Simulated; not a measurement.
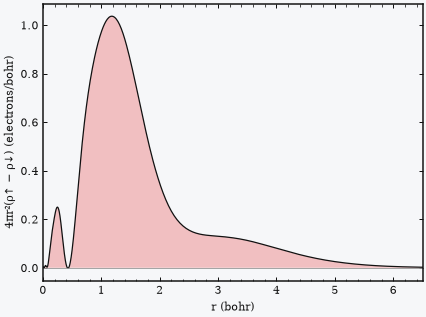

Pa⁴⁺ (Z = 91, 87 electrons) in the configuration [Xe] 4f14 5d10 5f1 6s1.75 6p6 7s0.25 (5f: 1 up, 0 down, 6s: 1 up, 0.75 down, 7s: 0.25 up, 0 down). Theory: non-relativistic Kohn-Sham, PBE, spin-polarised, spherical densities, point nucleus (computed with the in-house radial solver).

The plot shows the radial spin density.

> Describe it and give its main numbers.

The curve integrates to 1.5 unpaired electrons, held by 5f (+1), 6s (+0.25) and 7s (+0.25). Its largest value, 1.04 electrons/bohr, lies near r = 1.2 bohr. Regions of the opposite sign are negligible. At the nucleus the spin density is 26.5 bohr⁻³.

The run behind this took 0.37 s on one thread (processor not recorded).
